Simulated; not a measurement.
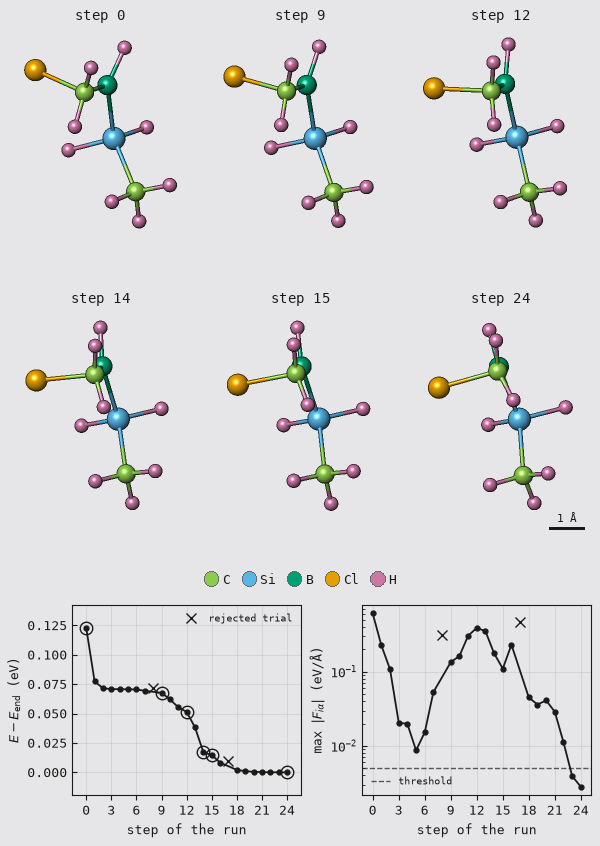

Frames of a relaxation of C2H8BClSi, marked on the history of the run. Style: ball-and-stick. Shown from a free direction.

The start comes from PBE-D4/def2-SVP.

Computed with RKS PBE0-D4/def2-TZVP.

The input:
```yaml
crystal:
  periodic: [false, false, false]
  atoms:
    - {symbol: C, position_ang: [-1.140147, -0.650954, -1.457621]}
    - {symbol: Si, position_ang: [-0.149963, -1.242770, 0.059815]}
    - {symbol: B, position_ang: [0.295009, 0.325889, 1.270532]}
    - {symbol: C, position_ang: [0.830109, 1.679994, 0.669387]}
    - {symbol: Cl, position_ang: [2.415385, 0.852314, 1.161232]}
    - {symbol: H, position_ang: [-2.092976, -0.177423, -1.144221]}
    - {symbol: H, position_ang: [-0.563961, 0.098871, -2.038039]}
    - {symbol: H, position_ang: [-1.384726, -1.492063, -2.137108]}
    - {symbol: H, position_ang: [1.101962, -1.934686, -0.430843]}
    - {symbol: H, position_ang: [-0.961127, -2.291262, 0.783368]}
    - {symbol: H, position_ang: [0.042673, 0.324660, 2.461057]}
    - {symbol: H, position_ang: [0.876313, 1.849412, -0.421794]}
    - {symbol: H, position_ang: [0.751951, 2.623219, 1.239035]}
basis:
  gaussian: {orbitals: def2-TZVP}
hamiltonian: {xc: pbe0, dispersion: d4}
relax: {f_tol: 0.005, max_steps: 150}
```

Run as
```bash
dft run in.yaml --threads 4 --pin off --events-out ev --progress --plain --max-ram 10444MiB
```

Q: Describe the path.

A: The energy falls by 0.123 eV in 22 accepted moves (24 points after the start). The largest force component goes from 0.61 to 0.0028 eV/Å. The line search rejected the trial steps at points 8, 17 of the run, counted from 0. The largest moves after the best rigid fit, 1.17 Å, are those of Cl5 and H12. By element the largest moves are H 1.17 Å, Cl 1.16 Å, C 0.40 Å, B 0.29 Å, Si 0.17 Å. Some distances before and after: C4–Cl5 1.855 → 1.826 Å, C1–Si2 1.906 → 1.881 Å, B3–H11 1.217 → 1.196 Å, Si2–H9 1.512 → 1.492 Å. Bond angles that change, for instance: B3–Si2–H10 111.6° → 107.7°, C1–Si2–B3 110.4° → 113.3°. Among other motions, torsion angles change about Si2–B3 by about 60°. From step 0 to 9: Cl and H atoms move most (0.20 Å), energy −0.055 eV. From step 9 to 12: Cl and H atoms move most (0.38 Å), energy −0.016 eV. From step 12 to 14: Cl5 moves most (0.29 Å), energy −0.034 eV. From step 14 to 15: Cl5 moves most (0.14 Å), energy −0.002 eV. From step 15 to 24: H7 moves most (0.25 Å), energy −0.015 eV.

Cost: the PBE0-D4/def2-TZVP relaxation behind this (13 atoms in its input) took 1.7 min on 4 threads of Arm Neoverse V1. The host was shared, so the time is rough. The program was a development build.
